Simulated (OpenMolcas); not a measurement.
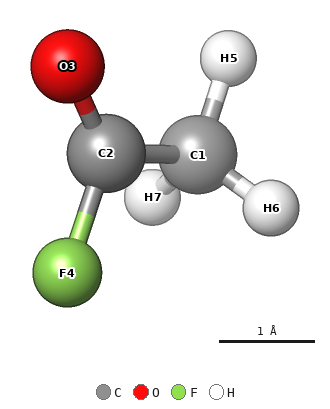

Figure 1. The input geometry (ball-and-stick view, seen at a tilt; atoms are numbered from 1 in the order of the input).

## C₂H₃FO: single-point calculation (part 1 of 2)

C₂H₃FO, computed with CASPT2/ANO-S-VDZP (OpenMolcas 26.06).

A bond length was changed on purpose from its optimised value.

Input:
```
&GATEWAY
Coord
7
angstrom
C        0.554859      -0.064786       0.416953
C       -0.625341      -0.114186      -0.487267
O       -1.765861      -0.245526      -0.218457
F       -0.241141       0.017794      -1.776087
H        0.234869      -0.171736       1.449973
H        1.180650      -0.783140       0.176830
H        1.079259       0.882574       0.277923
Basis = ANO-S-VDZP
Group = NoSym
RICD
&SEWARD
&RASSCF
FileOrb = $CurrDir/step2.RasOrb
Spin = 1
Nactel = 2 0 0
Inactive = 15
Ras2 = 2
OrbListing = Nothing
&CASPT2
IPEA = 0.5
Shift = 0.2
```

Hardware: 1 thread of Arm Neoverse V1, 24 GiB of memory available, shared host.

Command:
```bash
export MOLCAS_MEM=1860
pymolcas step9.inp > step9.log
```

Output:
```
--- Start Module: gateway ---

                                              &GATEWAY

                       available to each process: 1.9 GB of memory, 1 thread

++    Symmetry information:
      ---------------------

                    Character Table for C1

                             E
                    a        1  x, y, xy, Rz, z, xz, Ry, yz, Rx, I
--

++    Basis set information:
      ----------------------

      Basis set label: C.ANO-S...3S2P1D.

      Electronic valence basis set:
      ------------------
      Associated Effective Charge   6.000000 au
      Associated Actual Charge      6.000000 au
      Nuclear Model: Point charge

      Shell  nPrim  nBasis  Cartesian Spherical Contaminant
         s      10       3        X
         p       6       2        X
         d       3       1                 X

      Basis set label: O.ANO-S...3S2P1D.

      Electronic valence basis set:
      ------------------
      Associated Effective Charge   8.000000 au
      Associated Actual Charge      8.000000 au
      Nuclear Model: Point charge

      Shell  nPrim  nBasis  Cartesian Spherical Contaminant
         s      10       3        X
         p       6       2        X
         d       3       1                 X

      Basis set label: F.ANO-S...3S2P1D.

      Electronic valence basis set:
      ------------------
      Associated Effective Charge   9.000000 au
      Associated Actual Charge      9.000000 au
      Nuclear Model: Point charge

      Shell  nPrim  nBasis  Cartesian Spherical Contaminant
         s      10       3        X
         p       6       2        X
         d       3       1                 X

      Basis set label: H.ANO-S...2S1P.

      Electronic valence basis set:
      ------------------
      Associated Effective Charge   1.000000 au
      Associated Actual Charge      1.000000 au
      Nuclear Model: Point charge

      Shell  nPrim  nBasis  Cartesian Spherical Contaminant
         s       7       2        X
         p       3       1        X
--

++    Molecular structure info:
      -------------------------

                    ************************************************
                    **** Cartesian Coordinates / bohr, angstrom ****
                    ************************************************

     Center  Label                x              y              z                     x              y              z
        1      C1               1.048532      -0.122428       0.787927              0.554859      -0.064786       0.416953
        2      C2              -1.181723      -0.215780      -0.920801             -0.625341      -0.114186      -0.487267
        3      O3              -3.336994      -0.463977      -0.412824             -1.765861      -0.245526      -0.218457
        4      F4              -0.455690       0.033626      -3.356318             -0.241141       0.017794      -1.776087
        5      H5               0.443838      -0.324534       2.740052              0.234869      -0.171736       1.449973
        6      H6               2.231105      -1.479920       0.334160              1.180650      -0.783140       0.176830
        7      H7               2.039504       1.667823       0.525198              1.079259       0.882574       0.277923

                    ***************************************
                    *    InterNuclear Distances / bohr    *
                    ***************************************

               1 C1            2 C2            3 O3            4 F4            5 H5            6 H6
    1 C1       0.000000
    2 C2       2.811139        0.000000
    3 O3       4.559747        2.228191        0.000000
    4 F4       4.411553        2.553638        4.148937        0.000000
    5 H5       2.053605        4.007009        4.924912        6.172775        0.000000
    6 H6       1.856656        3.849724        5.709102        4.809295        3.212095        0.000000
    7 H7       2.063020        4.001897        5.859282        4.895178        3.379528        3.159350

               7 H7
    7 H7       0.000000

                    *******************************************
                    *    InterNuclear Distances / angstrom    *
                    *******************************************

               1 C1            2 C2            3 O3            4 F4            5 H5            6 H6
    1 C1       0.000000
    2 C2       1.487591        0.000000
    3 O3       2.412914        1.179108        0.000000
    4 F4       2.334493        1.351327        2.195523        0.000000
    5 H5       1.086721        2.120418        2.606151        3.266492        0.000000
    6 H6       0.982500        2.037186        3.021127        2.544969        1.699768        0.000000
    7 H7       1.091703        2.117713        3.100598        2.590417        1.788369        1.671856

               7 H7
    7 H7       0.000000

                    **************************************
                    *    Valence Bond Angles / degree    *
                    **************************************
                          Atom centers                 Phi
                      2 C2       1 C1       5 H5       109.93
                      2 C2       1 C1       6 H6       109.42
                      2 C2       1 C1       7 H7       109.42
                      5 H5       1 C1       6 H6       110.36
                      5 H5       1 C1       7 H7       110.36
                      6 H6       1 C1       7 H7       107.30
                      1 C1       2 C2       3 O3       129.24
                      1 C1       2 C2       4 F4       110.54
                      3 O3       2 C2       4 F4       120.22

           ***************************************************************
           *              Valence Dihedral Angles / degree               *
           ***************************************************************
                    Atom centers                       Phi1     Phi2     Theta
           3 O3       2 C2       1 C1       5 H5        129.24   109.93     0.00
           3 O3       2 C2       1 C1       6 H6        129.24   109.42   121.35
           3 O3       2 C2       1 C1       7 H7        129.24   109.42  -121.35
           4 F4       2 C2       1 C1       5 H5        110.54   109.93   180.00
           4 F4       2 C2       1 C1       6 H6        110.54   109.42   -58.65
           4 F4       2 C2       1 C1       7 H7        110.54   109.42    58.65
--

            Nuclear Potential Energy            119.71555403 au

--- Stop Module: gateway /rc=_RC_ALL_IS_WELL_ ---

--- Start Module: seward ---

                                              &SEWARD

                       available to each process: 1.9 GB of memory, 1 thread

               SEWARD will generate:
                  Multipole Moment integrals up to order  2
                  Kinetic Energy integrals
                  Nuclear Attraction integrals (point charge)
                  One-Electron Hamiltonian integrals
                  Velocity integrals
                  Orbital angular momentum around ( -0.9494  -0.1770  -1.1019 )
                  Velocity quadrupole around ( -0.9494  -0.1770  -1.1019 )
                  RI decomposed two-electron repulsion integrals stored Cholesky style
                   - acCD auxiliary basis
                   - CD Threshold:   1.00E-04

                   Integrals are discarded if absolute value <: 1.00E-14
                   Integral cutoff threshold is set to       <: 1.00E-16

            Nuclear Potential Energy            119.71555403 au

      Basis set specifications :
      Symmetry species         a
      Basis functions           71

--- Stop Module: seward /rc=_RC_ALL_IS_WELL_ ---

--- Start Module: rasscf ---

                                              &RASSCF

                       available to each process: 1.9 GB of memory, 1 thread

      Header of the ONEINT file:
      --------------------------

      OrdInt status: non-squared

      Cartesian coordinates in angstrom:
      -----------------------------------------------------
      No.  Label        X            Y            Z
      -----------------------------------------------------
       1   C1         0.55485900  -0.06478600   0.41695300
       2   C2        -0.62534100  -0.11418600  -0.48726700
       3   O3        -1.76586100  -0.24552600  -0.21845700
       4   F4        -0.24114100   0.01779400  -1.77608700
       5   H5         0.23486900  -0.17173600   1.44997300
       6   H6         1.18065000  -0.78314000   0.17683000
       7   H7         1.07925900   0.88257400   0.27792300
      -----------------------------------------------------
      Nuclear repulsion energy =  119.71555403

++    Wave function specifications:
      -----------------------------

      Number of closed shell electrons          30
      Number of electrons in active shells       2
      Max number of holes in RAS1 space          0
      Max nr of electrons in RAS3 space          0
      Number of inactive orbitals               15
      Number of active orbitals                  2
      Number of secondary orbitals              54
      Spin quantum number                      0.0
      State symmetry                             1
--

++    Orbital specifications:
      -----------------------

      Symmetry species                           1
                                                 a
      Frozen orbitals                            0
      Inactive orbitals                         15
      Active orbitals                            2
      RAS1 orbitals                              0
      RAS2 orbitals                              2
      RAS3 orbitals                              0
      Secondary orbitals                        54
      Deleted orbitals                           0
      Number of basis functions                 71
--

++    CI expansion specifications:
      ----------------------------

      Number of CSFs                             3
      Number of spin combinations                3
      Number of determinants                     4
      Number of root(s) required                 1
      Root chosen for geometry opt.              1
      CI root used                               1

      highest root included in the CI            1
      max. size of the explicit Hamiltonian      3
--

++    Optimization specifications:
      ----------------------------

      RASSCF algorithm: LK RI/DF
      Maximum number of macro iterations       200
      Maximum number of SX iterations          100
      Threshold for RASSCF energy            1.000E-08
      Threshold for max MO rotation          1.000E-01
      Threshold for max BLB element          1.000E-04
      Level shift parameter                  5.000E-01
      Make Quasi-Newton update
--

      The MO-coefficients are taken from the file:
      step2.RasOrb
      Title: RASSCF average (pseudo-natural) orbitals

      Total molecular charge    0.00

      ************************************************************************************************************************
      *                                            Wave function control section                                             *
      ************************************************************************************************************************

                                         RASSCF iterations: Energy and convergence statistics
                                         ----------------------------------------------------
```

The OpenMolcas run behind this (7 atoms in its input) needed 5.7 s (wall time) on one thread of Arm Neoverse V1. The machine was shared, so the time is rough.
